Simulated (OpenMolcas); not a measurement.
# Single-point calculation, with input and output: CH4Zn (part 2 of 2)

Continued. System: CH4Zn. Method: MP2/pcseg-1, RHF (OpenMolcas 26.06). The geometry comes from this level: GFN2-xTB.

Geometry of the input (Å):
```
Zn -0.0140  0.0128  -1.2896
C  0.0021  0.0005  0.7175
H  -0.4358  0.8967  1.1494
H  1.0084  -0.0711  1.1220
H  -0.5521  -0.8384  1.1315
H  -0.0087  -0.0005  -2.8308
```

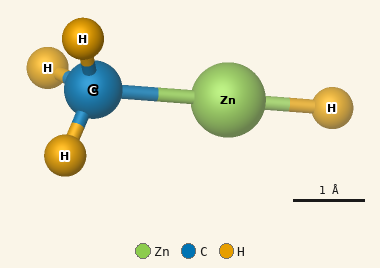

Figure 1. The structure as given in the input (ball-and-stick view, seen at a tilt). Sticks mark near contacts.

**The program's output, continued**
```
      Basis set list:
        1 ZN1    1s                 14 ZN1    2pz                27 ZN1    4f1-               40 C2     2pz                53 H4     2px
        2 ZN1    1s                 15 ZN1    3d2-               28 ZN1    4f0                41 C2     3d2-               54 H4     2py
        3 ZN1    1s                 16 ZN1    3d2-               29 ZN1    4f1+               42 C2     3d1-               55 H4     2pz
        4 ZN1    1s                 17 ZN1    3d1-               30 ZN1    4f2+               43 C2     3d0                56 H5     1s
        5 ZN1    1s                 18 ZN1    3d1-               31 ZN1    4f3+               44 C2     3d1+               57 H5     1s
        6 ZN1    2px                19 ZN1    3d0                32 C2     1s                 45 C2     3d2+               58 H5     2px
        7 ZN1    2px                20 ZN1    3d0                33 C2     1s                 46 H3     1s                 59 H5     2py
        8 ZN1    2px                21 ZN1    3d1+               34 C2     1s                 47 H3     1s                 60 H5     2pz
        9 ZN1    2py                22 ZN1    3d1+               35 C2     2px                48 H3     2px                61 H6     1s
       10 ZN1    2py                23 ZN1    3d2+               36 C2     2px                49 H3     2py                62 H6     1s
       11 ZN1    2py                24 ZN1    3d2+               37 C2     2py                50 H3     2pz                63 H6     2px
       12 ZN1    2pz                25 ZN1    4f3-               38 C2     2py                51 H4     1s                 64 H6     2py
       13 ZN1    2pz                26 ZN1    4f2-               39 C2     2pz                52 H4     1s                 65 H6     2pz

  Index Energy  Occupation Coefficients ...

    1 -353.1627    2.0000          1 ZN1    1s     ( 0.995),

    2  -44.2595    2.0000          2 ZN1    1s     ( 1.062),

    3  -38.8566    2.0000          9 ZN1    2py    ( 0.973),

    4  -38.8566    2.0000          6 ZN1    2px    ( 0.973),

    5  -38.8529    2.0000         12 ZN1    2pz    ( 0.996),

    6  -11.1787    2.0000         32 C2     1s     ( 0.995),

    7   -5.6196    2.0000          2 ZN1    1s     (-0.732),     3 ZN1    1s     ( 1.226),

    8   -3.8456    2.0000         10 ZN1    2py    ( 0.993),

    9   -3.8456    2.0000          7 ZN1    2px    ( 0.993),

   10   -3.8416    2.0000         13 ZN1    2pz    ( 1.080),

   11   -0.9066    2.0000         32 C2     1s     (-0.200),    33 C2     1s     ( 0.380),    34 C2     1s     ( 0.267),    46 H3     1s     ( 0.195),
                                  51 H4     1s     ( 0.195),    56 H5     1s     ( 0.195),

   12   -0.7976    2.0000         15 ZN1    3d2-   (-0.489),    23 ZN1    3d2+   ( 0.780),

   13   -0.7976    2.0000         15 ZN1    3d2-   ( 0.780),    23 ZN1    3d2+   ( 0.490),

   14   -0.7913    2.0000         17 ZN1    3d1-   (-0.466),    21 ZN1    3d1+   ( 0.789),

   15   -0.7913    2.0000         17 ZN1    3d1-   ( 0.789),    21 ZN1    3d1+   ( 0.466),

   16   -0.7837    2.0000         19 ZN1    3d0    ( 0.870),

   17   -0.5222    2.0000         35 C2     2px    ( 0.400),    36 C2     2px    ( 0.223),    46 H3     1s     (-0.267),    51 H4     1s     ( 0.366),

   18   -0.5221    2.0000         37 C2     2py    ( 0.400),    38 C2     2py    ( 0.223),    46 H3     1s     ( 0.270),    56 H5     1s     (-0.365),

   19   -0.4481    2.0000          3 ZN1    1s     (-0.356),     4 ZN1    1s     ( 0.400),    61 H6     1s     ( 0.322),    62 H6     1s     ( 0.251),

   20   -0.3772    2.0000         14 ZN1    2pz    (-0.260),    39 C2     2pz    ( 0.394),    40 C2     2pz    ( 0.323),    61 H6     1s     ( 0.253),
                                  62 H6     1s     ( 0.263),

   21    0.1113    0.0000          5 ZN1    1s     (-1.732),    34 C2     1s     ( 0.920),

   22    0.2178    0.0000          5 ZN1    1s     (-1.372),    34 C2     1s     (-1.882),    47 H3     1s     ( 1.212),    52 H4     1s     ( 1.078),
                                  57 H5     1s     ( 1.106),

   23    0.2296    0.0000         11 ZN1    2py    (-0.850),    38 C2     2py    (-0.712),    47 H3     1s     ( 0.831),    57 H5     1s     (-0.864),

   24    0.2299    0.0000          8 ZN1    2px    (-0.856),    36 C2     2px    (-0.706),    52 H4     1s     ( 1.037),    57 H5     1s     (-0.583),

   25    0.2566    0.0000         36 C2     2px    ( 1.098),    52 H4     1s     (-1.862),    57 H5     1s     ( 1.748),

   26    0.2569    0.0000         38 C2     2py    ( 1.092),    47 H3     1s     (-2.096),    57 H5     1s     ( 1.126),

   27    0.2894    0.0000          4 ZN1    1s     (-1.841),

   28    0.4747    0.0000          4 ZN1    1s     ( 0.907),    14 ZN1    2pz    ( 1.407),    40 C2     2pz    ( 1.181),    62 H6     1s     ( 1.284),

   29    0.6029    0.0000         36 C2     2px    ( 1.359),    51 H4     1s     (-0.697),

   30    0.6032    0.0000         38 C2     2py    ( 1.357),    46 H3     1s     (-0.767),

--

++    Molecular charges:
      ------------------

      Mulliken charges per centre and basis function type
      ---------------------------------------------------

                ZN1     C2      H3      H4      H5      H6
      1s       6.8060  3.2325  0.8852  0.8855  0.8854  1.3309
      2px      4.0074  1.0587  0.0047  0.0122  0.0058  0.0002
      2pz      4.4469  1.3076  0.0060  0.0058  0.0059  0.0039
      2py      4.0074  1.0592  0.0103  0.0030  0.0094  0.0002
      3d2+     2.0000  0.0060  0.0000  0.0000  0.0000  0.0000
      3d1+     2.0019  0.0042  0.0000  0.0000  0.0000  0.0000
      3d0      1.9934  0.0020  0.0000  0.0000  0.0000  0.0000
      3d1-     2.0019  0.0044  0.0000  0.0000  0.0000  0.0000
      3d2-     2.0000  0.0058  0.0000  0.0000  0.0000  0.0000
      4f3+     0.0000  0.0000  0.0000  0.0000  0.0000  0.0000
      4f2+     0.0000  0.0000  0.0000  0.0000  0.0000  0.0000
      4f1+     0.0000  0.0000  0.0000  0.0000  0.0000  0.0000
      4f0      0.0001  0.0000  0.0000  0.0000  0.0000  0.0000
      4f1-     0.0000  0.0000  0.0000  0.0000  0.0000  0.0000
      4f2-     0.0000  0.0000  0.0000  0.0000  0.0000  0.0000
      4f3-     0.0000  0.0000  0.0000  0.0000  0.0000  0.0000
      Total   29.2651  6.6805  0.9062  0.9065  0.9065  1.3352

      N-E      0.7349 -0.6805  0.0938  0.0935  0.0935 -0.3352

      Total electronic charge=   40.000000

      Total            charge=   -0.000000
--

++    Molecular properties:
      ---------------------

      Charge (e):
                      =   -0.0000
      Dipole Moment (debye):
      Origin of the operator (angstrom)=   -0.0107    0.0101   -0.9162
                   X= -3.0782E-02               Y=  4.0153E-02               Z=  2.0847E-01           Total=  2.1452E-01
      Quadrupole Moment (debye*angstrom):
      Origin of the operator (angstrom)=   -0.0107    0.0101   -0.9162
                  XX= -2.1241E+01              XY= -1.7120E-04              XZ= -7.0202E-03              YY= -2.1241E+01
                  YZ= -2.7992E-02              ZZ= -3.0298E+01
      In traceless form (debye*angstrom)
                  XX=  4.5285E+00              XY= -2.5680E-04              XZ= -1.0530E-02              YY=  4.5285E+00
                  YZ= -4.1989E-02              ZZ= -9.0570E+00
--

--- Stop Module: scf /rc=_RC_ALL_IS_WELL_ ---
--- Module scf spent 2 seconds ---

--- Start Module: mbpt2 ---

                                               &MBPT2

                       available to each process: 1.9 GB of memory, 1 thread

WARNING!
Default frozen orbitals as non valence orbitals is overwritten by user input.
Default values:   7

      Cartesian coordinates in angstrom:
      -----------------------------------------------------
      No.  Label        X            Y            Z
      -----------------------------------------------------
       1   ZN1       -0.01399000   0.01277000  -1.28960000
       2   C2         0.00213000   0.00053000   0.71749000
       3   H3        -0.43583000   0.89667000   1.14941000
       4   H4         1.00844000  -0.07105000   1.12199000
       5   H5        -0.55207000  -0.83839000   1.13154000
       6   H6        -0.00867000  -0.00054000  -2.83084000
      -----------------------------------------------------
      Nuclear repulsion energy =   86.86524800

      Contents of RUNFILE file:
      -------------------------

      Symmetry species                           1
                                                 a
      Number of basis functions                 65
      Frozen occupied orbitals                   6
      Active occupied orbitals                  14
      Active external orbitals                  45
      Deleted external orbitals                  0

      Reference numbers of frozen occupied orbitals according to the original input sequence
      symmetry species 1                        1  2  3  4  5  6

      Energies of the active occupied orbitals

      symmetry species 1                    -5.619631     -3.845569     -3.845567     -3.841581     -0.906640
                                            -0.797567     -0.797558     -0.791303     -0.791300     -0.783690
                                            -0.522210     -0.522114     -0.448118     -0.377189

      Energies of the active external orbitals

      symmetry species 1                     0.111289      0.217801      0.229609      0.229866      0.256555
                                             0.256868      0.289430      0.474727      0.602858      0.603233
                                             0.669695      0.813315      0.906358      0.906589      0.971753
                                             0.989413      0.989829      1.046993      1.049025      1.276160
                                             1.474362      1.698832      1.699929      2.196495      2.235027
                                             2.270897      2.271206      2.283968      2.284307      2.499632
                                             2.500614      2.740503      2.931230      3.016977      3.017193
                                             3.389677      3.631455      3.632045      6.092174      6.092176
                                             6.100876      6.100885      6.111373      6.111385      6.176018

      ********************************************************************************************************
      *                                               Results                                                *
      ********************************************************************************************************

 Conventional algorithm used...

       SCF energy                           =    -1817.7264558114 a.u.
       Second-order correlation energy      =       -0.4706318142 a.u.

       Total energy                         =    -1818.1970876255 a.u.
       Reference weight ( Cref**2 )         =        0.89271

::    Total MBPT2 energy                            -1818.1970876255

       Zeroth-order energy (E0)             =    -1011.2487614205 a.u.

       Shanks-type energy S1(E)             =    -1818.1973624299 a.u.

       Data processing and timing information:

       Section                                              time(sec)
                                                          CPU  Elapsed

      Input data processing                              0.05      0.05
      Transformation of integrals                        0.13      0.15
      MBPT2 calculations (BJAI)                          0.00      0.00
      Total MBPT2 calculations                           0.18      0.20

--- Stop Module: mbpt2 /rc=_RC_ALL_IS_WELL_ ---

.##################.
.# Happy landing! #.
.##################.

    Timing: Wall=5.10 User=3.97 System=1.07
```

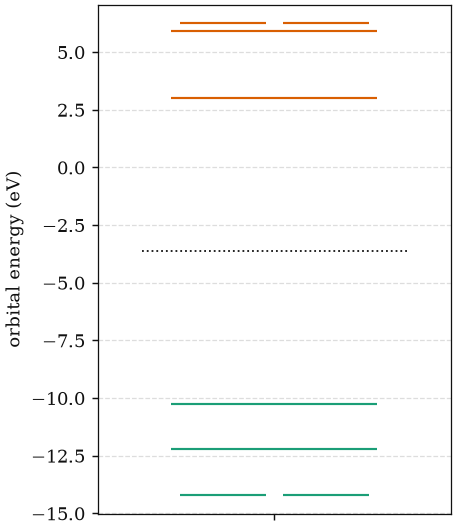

Figure 2. Orbital energies near the frontier (SCF reference); the dotted line parts filled from empty levels, and levels within 0.02 eV of each other stand side by side. Highest filled −10.26 eV, lowest empty 3.03 eV, 13.29 eV apart.

**Key numbers**

```tsv
quantity	value
outcome	converged
total energy	−1818.197088 hartree
SCF energy	−1817.726456 hartree
MP2 energy	−1818.197088 hartree
correlation energy	−0.470632 hartree
basis functions	65
HOMO of the SCF reference	−10.26 eV
LUMO of the SCF reference	3.03 eV
wall time	5.7 s
peak memory	0.4 GiB
```

Hardware: one thread of Arm Neoverse N1. The host was shared with other jobs.
